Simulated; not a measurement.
# A low-energy model for SrNiO3 (cubic perovskite) (Pm-3m): bands, U and J

How strongly is the local Coulomb interaction screened in SrNiO3 (cubic perovskite) (Pm-3m)?

Method: non-magnetic LDA, then constrained RPA, plane waves, PAW.

The structure was built from a prototype and need not be the compound's stable phase.

**1. Set-up**

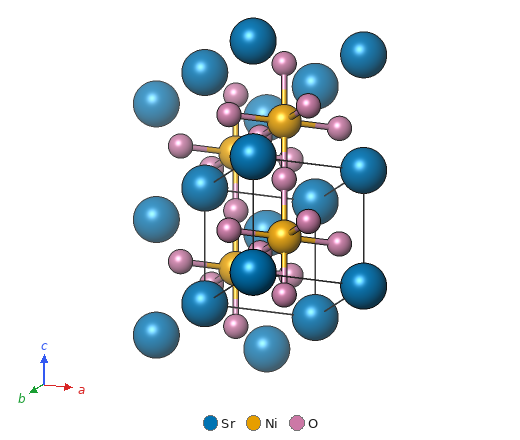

The starting structure, seen from a free direction (strontium blue, nickel orange, oxygen pink). 1×2×2 cells are drawn. Some periodic images of atoms are drawn too.

The structure was relaxed with LDA. The structure type comes from a generator and need not be one that this composition takes. The structure was generated from a model, not taken from a measurement. The runs that relaxed it are not among those shown. The program's search for lower electronic states was switched off, so nothing shows that the state found is the lowest. The default PAW set here is soft_2. Its files were made with PBE.

**2. LDA bands and orbital weights**

This step: DFT, LDA, plane waves, PAW.

The input, input.yaml:

```yaml
crystal:
  lattice:
    - [0.0, -3.73164954, 0.0]
    - [0.0, 0.0, 3.73164954]
    - [-3.73164954, 0.0, 0.0]
  atoms:
    - { symbol: Sr, position: [0.0, 0.0, 0.0] }
    - { symbol: Ni, position: [0.5, 0.5, 0.5] }
    - { symbol: O, position: [0.5, 0.5, 0.0] }
    - { symbol: O, position: [0.5, 0.0, 0.5] }
    - { symbol: O, position: [0.0, 0.5, 0.5] }
kpoints:
  mp_grid: { grid: [6, 6, 6] }
  band_path:
    path:
      - [[0.0, 0.0, 0.0], [0.0, 0.5, 0.0], [0.5, 0.5, 0.0], [0.0, 0.0, 0.0], [0.5, 0.5, 0.5], [0.0, 0.5, 0.0]]
      - [[0.5, 0.5, 0.5], [0.5, 0.5, 0.0]]
    npoints: 10
hamiltonian:
  xc: lda
scf:
  occupations: { method: gaussian, width: 0.08 }
  n_extra_bands: 19
  max_iter: 150
  lower_state_search: "off"
output:
  eigenvalues: true
  forces: true
  stress: true
  fatbands: true
  write_density: true
  write_potential: true
  elf: true
  volumetric_format: npy
```

Launch:

```
$ dft run input.yaml --threads 4 --pin off --max-ram 9216MiB --backend cpu --events-out ev --progress --plain --runs-dir out
```

Numbers of over 12 decimals in the logs are rounded to 6 here.

The log of the run:

```text
scf.n_extra_bands = 19 over 23 filled bands (N_el = 46.0): the run solves 42 bands
Engine: dft, aarch64-unknown-linux-gnu
Pseudopotentials: kind: paw
Pseudopotential: Sr, paw, valence charge 10, recommended cutoff 420 eV (normal), Sr.paw
Pseudopotential: Ni, paw, valence charge 18, recommended cutoff 420 eV (normal), Ni.paw
Pseudopotential: O, paw, valence charge 6, recommended cutoff 420 eV (normal), O.paw
Functional definition: SPW92
  exchange = slater_x
  correlation = pw_c
Crystal: 5 atoms, lattice volume = 51.964 Å³
Basis set: ecut = 420 eV, 1021 PW (Γ)
Bands: 42, of which v1, the nominal top of the filled ones, is band 23 counted from 1 (22 counted from 0)
Symmetry: 48 space group operations
Space group: Pm-3m (ITA 221), of the structure as read, at distance tolerance 3.7e-5 Å
k-points: 20 of 216
Non-local potential: Sr, projectors of the file, l = 0: 3, l = 1: 2, l = 2: 2
Non-local potential: Ni, projectors of the file, l = 0: 3, l = 1: 2, l = 2: 3, l = 3: 1
Non-local potential: O, projectors of the file, l = 0: 2, l = 1: 2, l = 2: 1
PAW form: soft (Blöchl's): semilocal exchange-correlation on the pseudo side does not see the compensation charge
PAW frozen core: Sr, regenerated for the run's functional, and the local potential with it (the file was generated under x = pbe(κ = 0.804, μ = 0.219515), c = pbe(β = 0.066725))
PAW frozen core: Ni, regenerated for the run's functional, and the local potential with it (the file was generated under x = pbe(κ = 0.804, μ = 0.219515), c = pbe(β = 0.066725))
PAW frozen core: O, regenerated for the run's functional, and the local potential with it (the file was generated under x = pbe(κ = 0.804, μ = 0.219515), c = pbe(β = 0.066725))
PAW one-centre angular grid: Sr, 110 points (default); XC on 64 Gauss nodes
PAW one-centre angular grid: Ni, 590 points (default); XC on 64 Gauss nodes
PAW one-centre angular grid: O, 110 points (default); XC on 64 Gauss nodes
Initial density: superposition of atomic densities (neutral atoms: chi_scale 0, normalization atom), corrected by the library's trained network
Initial wavefunctions: pseudopotential atomic-orbital guess
Functional: x = slater, c = lda
SCF iter   1: F=—  HF=-10884.209611 eV  |F-HF|=—  |Δ(HF+E_count)|=         —  Δρ=4.65e-2  dr2=1.02e0  ethr=1.77e-3  ⟨swp⟩=7.0  Hψ=4081  notcnv=0  defer=173
preconditioner: auto → Kerker (q_TF=auto, 2.673 Å⁻¹)  [metal: Δε(μ)=0.033 eV  Ē_g=20.749 eV  σ=0.080 eV  W_gap=0.23  n_scr=18 (ndim 8)  ℏωp=30.9 eV  f_vac=0.000  D(μ)=5.41/eV (n_scr^D=80)]
SCF iter   2: F=—  HF=-10884.135327 eV  |F-HF|=—  |Δ(HF+E_count)|=   7.43e-2  Δρ=2.36e-2  dr2=2.85e-1  ethr=1.77e-3  ⟨swp⟩=1.9  Hψ=1028  notcnv=0  defer=196
SCF iter   3: F=—  HF=-10884.105207 eV  |F-HF|=—  |Δ(HF+E_count)|=   3.01e-2  Δρ=3.12e-3  dr2=1.74e-3  ethr=6.21e-4  ⟨swp⟩=2.2  Hψ=872  notcnv=0  defer=214
SCF iter   4: F=—  HF=-10884.104961 eV  |F-HF|=—  |Δ(HF+E_count)|=   2.46e-4  Δρ=1.19e-3  dr2=3.54e-4  ethr=3.79e-6  ⟨swp⟩=2.1  Hψ=1012  notcnv=0  defer=214
SCF iter   5: F=—  HF=-10884.104943 eV  |F-HF|=—  |Δ(HF+E_count)|=   1.83e-5  Δρ=7.52e-4  dr2=2.42e-4  ethr=7.69e-7  ⟨swp⟩=1.9  Hψ=715  notcnv=0  defer=214
SCF iter   6: F=—  HF=-10884.104929 eV  |F-HF|=—  |Δ(HF+E_count)|=   1.42e-5  Δρ=2.25e-4  dr2=2.35e-5  ethr=5.26e-7  ⟨swp⟩=1.0  Hψ=626  notcnv=0  defer=214
SCF iter   7: F=—  HF=-10884.104925 eV  |F-HF|=—  |Δ(HF+E_count)|=   3.98e-6  Δρ=5.90e-5  dr2=1.76e-6  ethr=5.12e-8  ⟨swp⟩=1.0  Hψ=626  notcnv=0  defer=214
SCF iter   8: F=-10884.104925 eV  HF=-10884.104925 eV  |F-HF|=6.10e-8  |Δ(HF+E_count)|=   1.76e-7  Δρ=9.34e-6  dr2=7.50e-8  ethr=2.17e-10  ⟨swp⟩=16.1  Hψ=6971  notcnv=0
SCF 1 converged in 8 iterations: F = -10884.104925 eV  dr2 = 7.50e-8
  greatest PAW one-centre occupation: 1.001 electrons in one spin orbital (limit 2), on the Ni atom at site 1 (counted from 0), in its partial waves of l = 1
NSCF: frozen V_eff on 62 k-points
SCF converged after 8 iterations
Free energy (F): -10884.104925 eV
Harris-Foulkes:  -10884.104925 eV  (|F-HF|=6.10e-8)
Internal energy: -10884.083403 eV  (E = F + TS)
E sigma→0 (E₀):  -10884.094164 eV
Entropy (-TS):   -0.021521 eV (-4.304 meV/atom)
Fermi energy:    10.774766 eV
--- Per-component energies (eV) ---
  E_band       = -406.060610
  E_kinetic    = 1048.828546
  E_local      = -6008.124568  (includes V_loc(G=0)·N_el)
  E_nonlocal   = 988.257636
  E_hartree    = 2389.894305
  E_xc         = -475.664770
  E_vxc        = -553.605923  (∫ρ·V_xc dr)
  E_paw        = -4591.668249  (= ΣΔE_a)
  E_vpaw       = -661.218097  (= ΣTr[D̂ρ^β])
  E_aug_tail   = 0.007284  (compensation charges beyond the density's cutoff)
  E_ewald      = -4236.632608
  E_core_change = 1.019020  (= ΣΔE_core)
  E_smearing   = -0.021521  (= −TS)
  E_closure    = -0.000000  (closes the sum)
  Σ components = -10884.104925   (vs F -10884.104925, Δ=0.00e0)
--- Forces (eV/Å), atoms counted from 1 ---
  atom   1  Sr     0.00000000    -0.00000000     0.00000000
  atom   2  Ni    -0.00000000     0.00000000    -0.00000000
  atom   3  O     -0.00000000    -0.00000000    -0.00000000
  atom   4  O      0.00000000     0.00000000     0.00000000
  atom   5  O      0.00000000     0.00000000     0.00000000
  max |Σ_I F_I| component: 7.63e-29 eV/Å
--- Stress (GPa, compression-positive) ---
        0.003231       0.000000      -0.000000
        0.000000       0.003231       0.000000
       -0.000000       0.000000       0.003231
  P = ⅓ Tr σ = 0.0032 GPa (0.032 kbar)
--- Band table (eV; the first three rows and the last of 20) ---
  k-point 0: bands = [... 19 lower, 9.5046, 9.5937, 9.5937, 10.3264, 10.3264, 10.3264, 16.6440, 16.6440, ... 15 higher]
  k-point 1: bands = [... 19 lower, 9.6030, 9.7302, 9.7302, 10.4122, 10.4122, 10.9561, 17.1672, 17.1898, ... 15 higher]
  k-point 2: bands = [... 19 lower, 9.6056, 9.7376, 9.7376, 10.7409, 10.7409, 11.7397, 18.2778, 18.4216, ... 15 higher]
  k-point 19: bands = [... 19 lower, 10.8267, 10.8625, 10.8625, 10.8625, 14.2393, 14.2393, 18.6099, 18.6099, ... 15 higher]
```

The job ended after 3.3 s (4 threads of Arm Neoverse V1, shared host; peak memory 0.37 GiB; 11 s of CPU time).

This step gave:

- pressure: 0.003231 GPa

The electronic bands at the labelled points (eV, zero at the Fermi level):

| point | band 20 | band 21 | band 22 | band 23 | band 24 | band 25 | band 26 | band 27 |
| --- | --- | --- | --- | --- | --- | --- | --- | --- |
| Γ | -1.27 | -1.18 | -1.18 | -0.45 | -0.45 | -0.45 | 5.87 | 5.87 |
| X | -1.17 | -1.08 | -1.08 | 0.14 | 0.14 | 1.26 | 8.07 | 8.43 |
| M | -0.36 | -0.14 | -0.14 | -0.14 | -0.05 | 3.46 | 9.00 | 9.13 |
| Γ | -1.27 | -1.18 | -1.18 | -0.45 | -0.45 | -0.45 | 5.87 | 5.87 |
| R | 0.05 | 0.09 | 0.09 | 0.09 | 3.46 | 3.46 | 7.84 | 7.84 |
| X | -1.17 | -1.08 | -1.08 | 0.14 | 0.14 | 1.26 | 8.07 | 8.43 |
| jump to R | 0.05 | 0.09 | 0.09 | 0.09 | 3.46 | 3.46 | 7.84 | 7.84 |
| M | -0.36 | -0.14 | -0.14 | -0.14 | -0.05 | 3.46 | 9.00 | 9.13 |

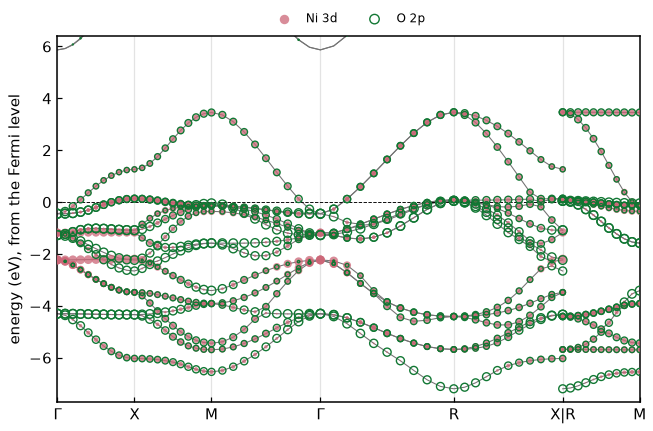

Electronic bands along the path; dots are coloured as in the legend, and their area grows with the weight.

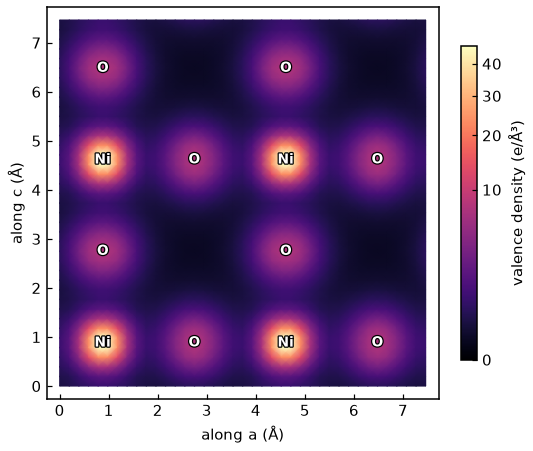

Valence density in the ac plane at fractional y = 0.500, with atoms of Ni and O within 0.2 Å of it. It is the smooth field of the valence electrons, not physical close to the nuclei. The map starts off the cell's origin, so that atoms lie inside it. The colour scale is stretched toward low values.

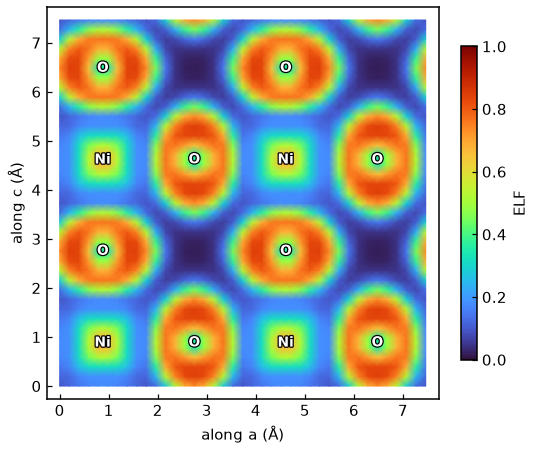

ELF in the ac plane at fractional y = 0.500, with atoms of Ni and O within 0.2 Å of it. It is the smooth field of the valence electrons, not physical close to the nuclei. The map starts off the cell's origin, so that atoms lie inside it.

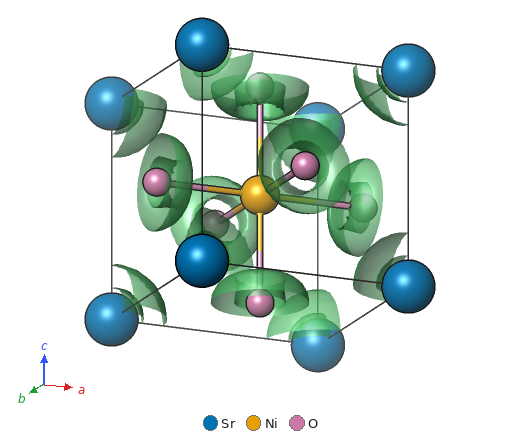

Surface of ELF = 0.79.

(Part 1 of 2 ends here.)

[Paths, hosts, dates, memory and timing lines, banners, echoed tables and standing remarks are left out of the program output.]

[Logs are printed without paths, hosts, clocks, repeated set-up lines and the standing remarks that a program may print on its own settings, such as how far it seeks lower states.]

[Runs of the session that timed out or met a known fault of the program may be left out.]

[Hosts, paths, dates, database ids (printed as entryN), source tags and the programs' standing remarks are cut or masked in the printed files.]
